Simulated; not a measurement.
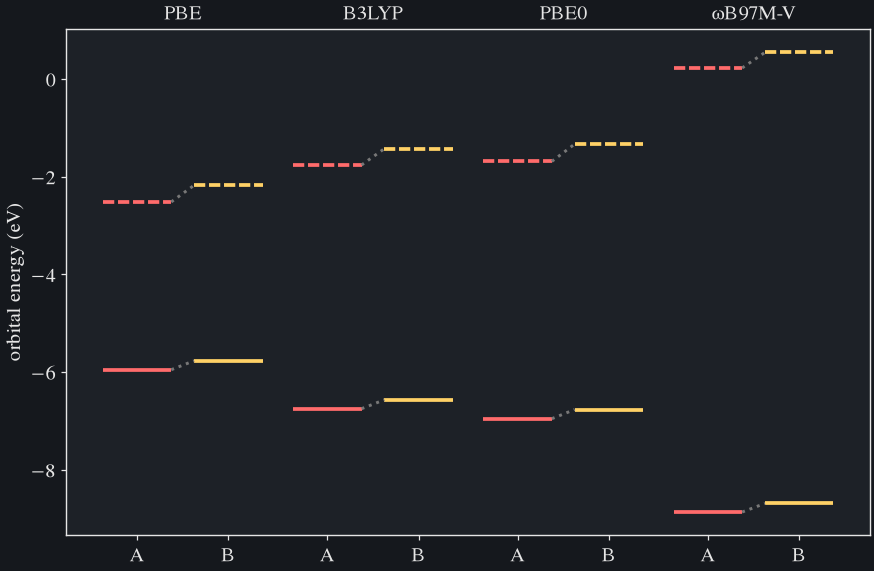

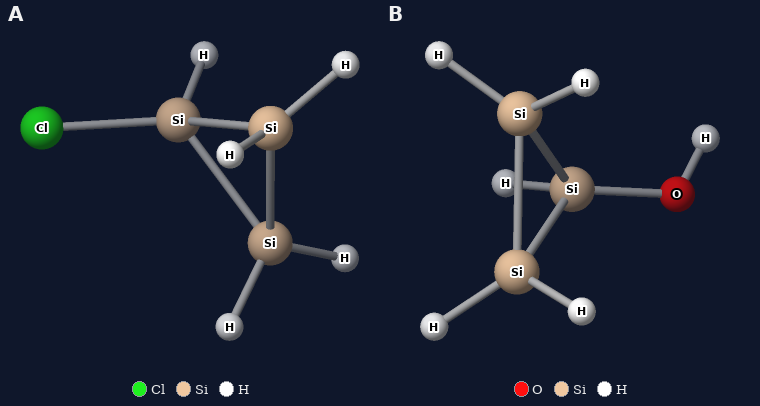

One change: A, Si₃H₅Cl (SMILES Cl[SiH]1[SiH2][SiH2]1), becomes B, Si₃H₆O (SMILES O[SiH]1[SiH2][SiH2]1). Cl on Si is replaced by OH. HOMO (solid) and LUMO (dashed) computed in def2-TZVPP at PBE0-D4/def2-TZVP geometries, both minima by their frequencies, gas phase. Empty levels above zero depend strongly on the basis.

### What does the change do to HOMO and LUMO?

PBE: the HOMO rises by 0.18 eV, the LUMO rises by 0.34 eV, and the separation goes from 3.43 to 3.59 eV. B3LYP: the HOMO rises by 0.18 eV, the LUMO rises by 0.34 eV, and the separation goes from 4.99 to 5.14 eV. PBE0: the HOMO rises by 0.19 eV, the LUMO rises by 0.36 eV, and the separation goes from 5.27 to 5.43 eV. ωB97M-V: the HOMO rises by 0.18 eV, the LUMO rises by 0.32 eV, and the separation goes from 9.09 to 9.23 eV.

### Do the functionals agree on the effect?

They agree on the direction for both levels; the HOMO shift lies between 0.18 and 0.19 eV and the LUMO shift between 0.32 and 0.36 eV, while the separations themselves differ by up to 5.7 eV between functionals.
